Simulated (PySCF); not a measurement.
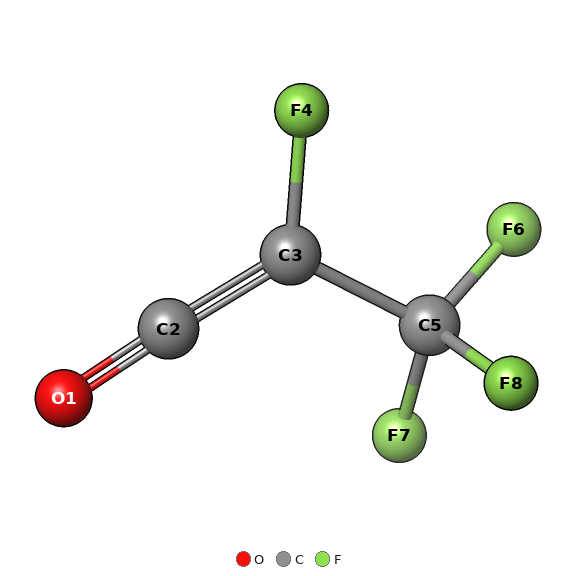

Geometry: a distorted geometry made from a computed GFN2-xTB structure, not a minimum. Method: B3LYP/pcJ-1 indirect spin-spin coupling, non-relativistic, gas phase (PySCF 2.14.0). Isotopes: 13C, 19F, 17O.

Give the spin–spin coupling constants of these pairs, with the number of bonds between them: O1/C2, C2/C3, C3/C5, C5/F7, C5/F6, C3/F8, F6/F7, C2/F7, F4/F7.

| pair | bonds apart | J (Hz) |
| --- | --- | --- |
| O1, C2 | 1 | 22.2 |
| C2, C3 | 1 | 165.8 |
| C3, C5 | 1 | 115.9 |
| C5, F7 | 1 | −333.6 |
| C5, F6 | 1 | −349.6 |
| C3, F8 | 2 | 46.2 |
| F6, F7 | 2 | 101.0 |
| C2, F7 | 3 | −2.4 |
| F4, F7 | 3 | −30.3 |

Density functionals are unreliable for couplings to fluorine, so those rows may be far off.

Run time: the B3LYP/pcJ-1 indirect spin-spin coupling run behind this (8 atoms in its input) took 44 s on one thread (processor not recorded).
